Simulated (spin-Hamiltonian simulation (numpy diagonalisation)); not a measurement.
# Magnetometry of isolated spins: Mn⁴⁺

Computed from a spin Hamiltonian for Mn⁴⁺ in a powder, as isolated centres without exchange between them. Spin S = 3/2; g = 1.9907; D = 502 MHz; E = 50.2 MHz. χ is taken as moment over field at 1 T.

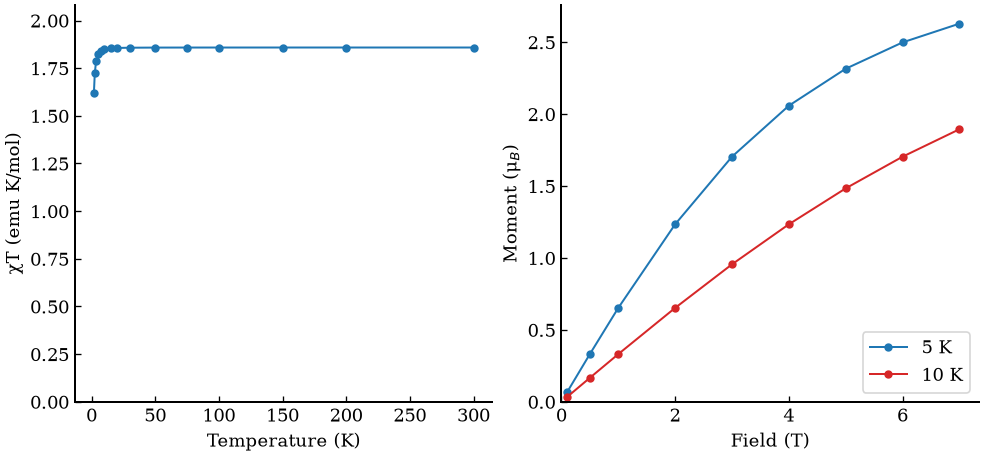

At 300 K χT is 1.858 emu K/mol, an effective moment of 3.85 μ_B. Free spins with S = 3/2 and these g values give the same: N_A μ_B² g² S(S + 1)/3k_B = 1.858. On cooling to 1.8 K it falls by 13 %. The field of 1 T used here begins to saturate the spins at such temperatures, which accounts for it. At 5 K and 7 T the moment is 2.63 μ_B, short of g S = 2.99 μ_B, as the temperature still disorders the spins.
